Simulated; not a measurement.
# AcO: geometry relaxation

AcO (4 atoms in the cell), computed with DFT PBEsol, scalar-relativistic, plane waves, PAW, no spin polarisation.

The structure was built on a prototype by a generator; it need not be a known phase. It belongs to a series of runs on one base structure; here: volume 24.108 Å³/atom.

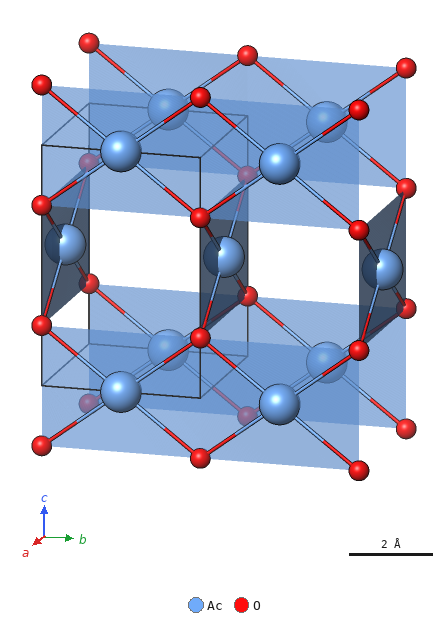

The input geometry (polyhedral view of the cell of the calculation, repeated 1 × 2 × 1, seen slightly off an axis; polyhedra are completed across the faces of the cell).

## Input file
```yaml
crystal:
  lattice:
    - [3.999589025, 0.0, 0.0]
    - [0.0, 3.999589025, 0.0]
    - [0.0, 0.0, 6.0283433888]
  atoms:
    - { symbol: Ac, position: [0.0, 0.5, 0.0] }
    - { symbol: Ac, position: [0.5, 0.0, 0.5] }
    - { symbol: O, position: [0.0, 0.0, 0.25] }
    - { symbol: O, position: [0.0, 0.0, 0.75] }
basis:
  ecutwfc: 600
  ecutrho_ratio: 5
kpoints:
  mp_grid: { grid: [4, 4, 4] }
hamiltonian:
  xc: pbesol
scf:
  occupations: { method: gaussian, width: 0.05 }
output:
  forces: true
  stress: true
  eigenvalues: true
relax:
  f_tol: 0.04
  max_steps: 40
  cell: { stress_tol: 0.4, fix: [volume] }
```

Command:
```bash
dft run input.yaml --threads 4 --pin off --max-ram 4096MiB --backend cpu --events-out ev --progress --plain --runs-dir out
```

## Log
```
Engine: dft, aarch64-unknown-linux-gnu
Pseudopotentials: kind: paw
Pseudopotential: Ac, paw, valence charge 21, recommended cutoff 590 eV (normal), Ac.paw
Pseudopotential: O, paw, valence charge 6, recommended cutoff 420 eV (normal), O.paw
Functional definition: PBEsol
  exchange = pbesol_x
  correlation = pbesol_c
Crystal: 4 atoms, lattice volume = 96.434 Å³
Basis set: ecut = 600 eV, 3185 PW (Γ), exchange–correlation on 72×72×108 points (8 copies of the dense FFT grid, shifted against one another)
Bands: 33, of which v1, the nominal top of the filled ones, is band 27 counted from 1 (26 counted from 0)
Symmetry: 16 space group operations
Space group: P42/mmc (ITA 131), of the structure as read, at distance tolerance 4.6e-5 Å
k-points: 18 of 64
Non-local potential: Ac, projectors of the file, l = 0: 3, l = 1: 3, l = 2: 3, l = 3: 3
Non-local potential: O, projectors of the file, l = 0: 2, l = 1: 2, l = 2: 1
PAW form: soft (Blöchl's): semilocal exchange-correlation on the pseudo side does not see the compensation charge
PAW frozen core: Ac, regenerated for the run's functional, and the local potential with it (the file was generated under x = pbe(κ = 0.804, μ = 0.2195149727645171), c = pbe(β = 0.06672455060314922))
PAW frozen core: O, regenerated for the run's functional, and the local potential with it (the file was generated under x = pbe(κ = 0.804, μ = 0.2195149727645171), c = pbe(β = 0.06672455060314922))
PAW one-centre angular grid: Ac, 590 points (default); XC on 64 Gauss nodes
PAW one-centre angular grid: O, 110 points (default); XC on 64 Gauss nodes
Initial density: superposition of atomic densities (chi_scale 0.1, normalization cell, long waves kept (reshape's long-wave potential 0.00 eV rms))
Initial wavefunctions: pseudopotential atomic-orbital guess
Functional: x = pbesol(κ = 0.804, μ = 0.12345679012345678), c = pbesol(β = 0.046)
SCF iter   1: F=—  HF=-32846.340276 eV  |F-HF|=—  |Δ(HF+E_count)|=         —  Δρ=1.01e-1  dr2=9.89e0  ethr=3.10e-3  ⟨swp⟩=15.8  Hψ=3729  notcnv=0
preconditioner: auto → Resta (q_TF=auto, 2.477 Å⁻¹)  ε∞=4.0  [insulator: Δε(μ)=0.098 eV  Ē_g=11.957 eV  σ=0.050 eV  W_gap=0.72  n_scr=28 (ndim 8)  ℏωp=20.7 eV  f_vac=0.000  D(μ)=1.39/eV (n_scr^D=6)  ε∞_Penn≈4.0]
SCF iter   2: F=—  HF=-32844.375698 eV  |F-HF|=—  |Δ(HF+E_count)|=    1.96e0  Δρ=1.96e-2  dr2=6.12e-1  ethr=3.10e-3  ⟨swp⟩=3.9  Hψ=1303  notcnv=0  defer=30
SCF iter   3: F=—  HF=-32844.238918 eV  |F-HF|=—  |Δ(HF+E_count)|=   1.37e-1  Δρ=9.91e-3  dr2=1.67e-1  ethr=1.13e-3  ⟨swp⟩=4.3  Hψ=1105  notcnv=0  defer=28
SCF iter   4: F=—  HF=-32844.195247 eV  |F-HF|=—  |Δ(HF+E_count)|=   4.37e-2  Δρ=1.77e-3  dr2=4.23e-3  ethr=3.09e-4  ⟨swp⟩=3.7  Hψ=1001  notcnv=0  defer=28
SCF iter   5: F=—  HF=-32844.196317 eV  |F-HF|=—  |Δ(HF+E_count)|=   1.07e-3  Δρ=3.36e-4  dr2=1.02e-4  ethr=7.84e-6  ⟨swp⟩=2.3  Hψ=779  notcnv=0  defer=28
SCF iter   6: F=—  HF=-32844.196389 eV  |F-HF|=—  |Δ(HF+E_count)|=   7.20e-5  Δρ=9.66e-5  dr2=7.49e-6  ethr=1.89e-7  ⟨swp⟩=2.7  Hψ=990  notcnv=0  defer=28
SCF iter   7: F=—  HF=-32844.196382 eV  |F-HF|=—  |Δ(HF+E_count)|=   6.68e-6  Δρ=2.49e-5  dr2=3.22e-7  ethr=1.39e-8  ⟨swp⟩=2.8  Hψ=1088  notcnv=0  defer=27
SCF iter   8: F=-32844.196382 eV  HF=-32844.196382 eV  |F-HF|=3.57e-9  |Δ(HF+E_count)|=   3.78e-8  Δρ=3.47e-6  dr2=1.21e-8  ethr=1.85e-10  ⟨swp⟩=15.8  Hψ=3874  notcnv=0
SCF 1 converged in 8 iterations: F = -32844.196382 eV  dr2 = 1.21e-8
  greatest PAW one-centre occupation: 0.994 electrons in one spin orbital (limit 2), on the Ac atom at site 1 (counted from 0), in its partial waves of l = 2
relax step   1: F+E_penalty+E_count = -32844.19638224 eV  Δ(F+E_penalty+E_count) = +0.000e0 eV  max|allowed force component| = 5.204e-17 eV/Å  Δτ_max = 0.0000 Å  P = +0.002 GPa  Ω = 96.434 Å³  fix = [volume]  reactions: volume +0.002 GPa  (8 SCF iters, dr2 threshold 1.00e-7 eV, accepted)
Initial density: handed on by an earlier stage of this run
Initial wavefunctions: pseudopotential atomic-orbital guess (no wavefunctions were taken with the density)
iter 1 solved again at ethr=1.45e-8 eV; its pass at ethr=3.10e-3 eV (dr2=7.81e-6 eV) is discarded
SCF iter   1: F=—  HF=-32844.196384 eV  |F-HF|=—  |Δ(HF+E_count)|=         —  Δρ=3.61e-6  dr2=1.16e-8  ethr=1.45e-8  ⟨swp⟩=5.2  Hψ=5628  notcnv=0
preconditioner: auto → LDOS  [insulator: Δε(μ)=0.192 eV  Ē_g=12.506 eV  σ=0.050 eV  W_gap=0.90  n_scr=28 (ndim 8)  ℏωp=20.7 eV  f_vac=0.023  D(μ)=1.62/eV (n_scr^D=6)  ε∞_Penn≈3.7  β→1.0]
SCF iter   2: F=—  HF=-32844.196382 eV  |F-HF|=—  |Δ(HF+E_count)|=   2.07e-6  Δρ=1.94e-6  dr2=2.79e-9  ethr=2.15e-11  ⟨swp⟩=2.4  Hψ=1098  notcnv=0
SCF iter   3: F=—  HF=-32844.196382 eV  |F-HF|=—  |Δ(HF+E_count)|=   1.07e-9  Δρ=2.53e-6  dr2=5.62e-9  ethr=4.74e-12  ⟨swp⟩=9.8  Hψ=3112  notcnv=0
SCF iter   4: F=-32844.196382 eV  HF=-32844.196382 eV  |F-HF|=2.47e-10  |Δ(HF+E_count)|=   1.11e-9  Δρ=5.95e-7  dr2=3.15e-10  ethr=4.74e-12  ⟨swp⟩=3.1  Hψ=2176  notcnv=0
SCF 2 converged in 4 iterations: F = -32844.196382 eV  dr2 = 3.15e-10
  greatest PAW one-centre occupation: 0.994 electrons in one spin orbital (limit 2), on the Ac atom at site 0 (counted from 0), in its partial waves of l = 2
relax step   2: F+E_penalty+E_count = -32844.19638225 eV  Δ(F+E_penalty+E_count) = -2.008e-9 eV  max|allowed force component| = 2.776e-17 eV/Å  Δτ_max = 0.0000 Å  P = +0.002 GPa  Ω = 96.434 Å³  fix = [volume]  reactions: volume +0.002 GPa  stress off target by 9.95e-2 GPa on what of the cell is left free  SCF on the basis re-selected at this cell (its energy is not comparable with the rows above)  (4 SCF iters)
```

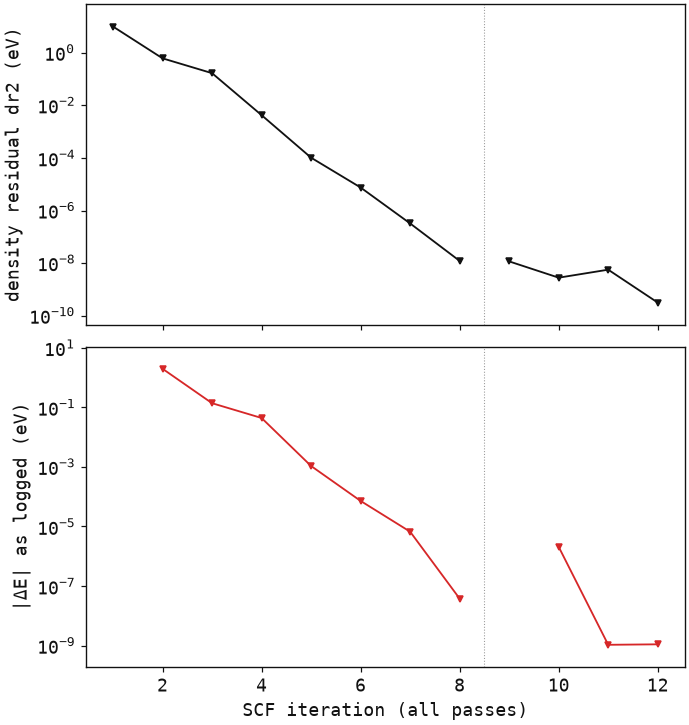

Convergence of the self-consistent field: density residual dr2 and size of the energy change against the SCF iteration. The dotted lines part the SCF passes of the relaxation: geometry steps, rejected trials and re-solves on a re-selected basis. The passes take 8 and 4 iterations.

```
basis re-selected at this cell: Δ(F+E_penalty+E_count) = -2.008e-9 eV, ΔP = -0.000 GPa vs the last step (what re-selecting the basis moved, of the pressure what is left beyond the Pulay correction that the steps carried, after the strain that the cell walked since its last selection, with what the two solves' SCF thresholds leave and, on support functions, any second-order correction that the steps lacked; it is no measure of the basis error at this ecutwfc). This SCF's stress stands 9.95e-2 GPa from its target on what of the cell is left free (relax.cell.stress_tol is 4.00e-1 GPa) and its largest allowed force component is 2.78e-17 eV/Å (relax.f_tol is 4.00e-2 eV/Å): within both
SCF converged after 4 iterations
Free energy (F): -32844.196382 eV
Harris-Foulkes:  -32844.196382 eV  (|F-HF|=2.47e-10)
Internal energy: -32844.194355 eV  (E = F + TS)
E sigma→0 (E₀):  -32844.195369 eV
Entropy (-TS):   -0.002027 eV (-0.507 meV/atom)
Fermi energy:    12.903959 eV
--- Per-component energies (eV) ---
  E_band       = -1218.290036
  E_kinetic    = 1147.670525
  E_local      = -7416.624865  (includes V_loc(G=0)·N_el)
  E_nonlocal   = 1365.985951
  E_hartree    = 2633.793393
  E_xc         = -1375.266434
  E_vxc        = -637.245817  (∫ρ·V_xc dr)
  E_paw        = -23262.445379  (= ΣΔE_a)
  E_vpaw       = -945.663639  (= ΣTr[D̂ρ^β])
  E_aug_tail   = 0.001594  (compensation charges beyond the density's cutoff)
  E_ewald      = -5937.855334
  E_core_change = 0.546194  (= ΣΔE_core)
  E_smearing   = -0.002027  (= −TS)
  E_closure    = 0.000000  (closes the sum)
  Σ components = -32844.196382   (vs F -32844.196382, Δ=0.00e0)
--- Forces (eV/Å), atoms counted from 1 ---
  atom   1  Ac    -0.00000000    -0.00000000    -0.00000000
  atom   2  Ac    -0.00000000    -0.00000000     0.00000000
  atom   3  O      0.00000000     0.00000000    -0.00000000
  atom   4  O     -0.00000000     0.00000000     0.00000000
  max |Σ_I F_I| component: 1.64e-27 eV/Å
--- Stress (GPa, compression-positive) ---
       -0.047362      -0.000000      -0.000000
       -0.000000      -0.047362      -0.000000
       -0.000000      -0.000000       0.101848
  P = ⅓ Tr σ = 0.0024 GPa (0.024 kbar)
--- Band table (eV; the first three rows and the last of 18) ---
  k-point 0: bands = ["-60.9778", "-60.9778", "-60.9728", "-60.9728", "-60.9445", "-60.9444", "-60.8958", "-60.8958", "-60.8941", "-60.8940", "-22.0129", "-21.8969", "-6.3272", "-5.4648", "-1.8369", "-1.8369", "-1.4247", "-1.3400", "-1.3400", "-0.5250", "7.0251", "8.0463", "8.0463", "9.7497", "9.7712", "9.7712", "10.0727", "12.0695", "15.7501", "16.1595", "17.0075", "17.4115", "17.5084"]
  k-point 1: bands = ["-60.9778", "-60.9778", "-60.9728", "-60.9728", "-60.9445", "-60.9445", "-60.8958", "-60.8958", "-60.8941", "-60.8940", "-21.9961", "-21.9141", "-6.2152", "-5.6088", "-1.7708", "-1.7708", "-1.4163", "-1.4163", "-1.2885", "-0.6572", "7.3378", "8.1087", "8.1087", "9.1777", "9.7452", "9.7452", "10.5263", "12.0685", "15.0004", "15.7424", "16.9135", "16.9135", "17.3257"]
  k-point 2: bands = ["-60.9778", "-60.9778", "-60.9728", "-60.9728", "-60.9445", "-60.9445", "-60.8958", "-60.8958", "-60.8940", "-60.8940", "-21.9553", "-21.9553", "-5.9275", "-5.9275", "-1.6346", "-1.6346", "-1.5627", "-1.5627", "-0.9712", "-0.9712", "8.1654", "8.1654", "8.1742", "8.1742", "9.7161", "9.7161", "11.4721", "11.4721", "14.8694", "14.8694", "16.6640", "16.6640", "17.6915"]
  k-point 17: bands = ["-60.9776", "-60.9776", "-60.9729", "-60.9729", "-60.9446", "-60.9446", "-60.8958", "-60.8958", "-60.8937", "-60.8937", "-21.8746", "-21.8746", "-6.3248", "-6.3248", "-2.1857", "-2.1857", "-1.9576", "-1.9576", "-0.7032", "-0.7032", "8.3508", "8.3508", "9.0786", "9.0786", "9.6966", "9.6966", "13.4061", "13.4061", "13.9307", "13.9307", "16.8530", "16.8530", "17.5379"]
--- Relaxed structure (1 steps of the walk, 1 accepted, 1 SCFs on fresh bases) ---
  F+E_penalty+E_count = -32844.19638225 eV   max|allowed force component| = 2.776e-17 eV/Å   (the final SCF, on the basis selected at the relaxed cell)
  cell:  # Å, volume = 96.4337 Å³
    - [3.999589025, 0.0, 0.0]
    - [0.0, 3.999589025, 0.0]
    - [0.0, 0.0, 6.0283433888]
  atoms:
    - { symbol: Ac, position: [0.0, 0.5, 0.0] }
    - { symbol: Ac, position: [0.5, 0.0, 0.5000000000000001] }
    - { symbol: O, position: [0.0, 0.0, 0.25000000000000006] }
    - { symbol: O, position: [0.0, 0.0, 0.7500000000000001] }
```

## Trajectory as extended XYZ (Å, eV, eV/Å), 2 frames, from step=1 to step=2
```
4
Lattice="3.9996 0.0000 0.0000 0.0000 3.9996 0.0000 0.0000 0.0000 6.0283" Properties=species:S:1:pos:R:3:forces:R:3 step=1 energy=-32844.19638 pressure_GPa=0.00
Ac    0.0000    1.9998    0.0000    0.0000   0.0000   0.0000
Ac    1.9998    0.0000    3.0142    0.0000   0.0000   0.0000
O     0.0000    0.0000    1.5071    0.0000   0.0000   0.0000
O     0.0000    0.0000    4.5213    0.0000   0.0000   0.0000
4
Lattice="3.9996 0.0000 0.0000 0.0000 3.9996 0.0000 0.0000 0.0000 6.0283" Properties=species:S:1:pos:R:3:forces:R:3 step=2 energy=-32844.19638 pressure_GPa=0.00
Ac    0.0000    1.9998    0.0000    0.0000   0.0000   0.0000
Ac    1.9998    0.0000    3.0142    0.0000   0.0000   0.0000
O     0.0000    0.0000    1.5071    0.0000   0.0000   0.0000
O     0.0000    0.0000    4.5213    0.0000   0.0000   0.0000
```

## Key numbers

- outcome: converged
- space group (tolerance 0.01 Å): P4₂/mmc (131)
- electrons treated: 54
- free energy: −32844.1964 eV
- Fermi energy: 12.904 eV
- gap on the k-point mesh: none (metallic)
- pressure: 0.00 GPa
- final volume: 96.43 Å³
- largest force (length of the vector) at the end: under 0.001 eV/Å
- final cell: a = 4.000 Å, b = 4.000 Å, c = 6.028 Å, α = 90.00°, β = 90.00°, γ = 90.00°
- hardware: 4 threads of Arm Neoverse V1, 24 GiB of memory available, shared host
- wall time: 4.4 s (CPU time 17 s)
- peak memory: 0.63 GiB

## Remarks

Spin–orbit coupling is left out, which matters for Ac.
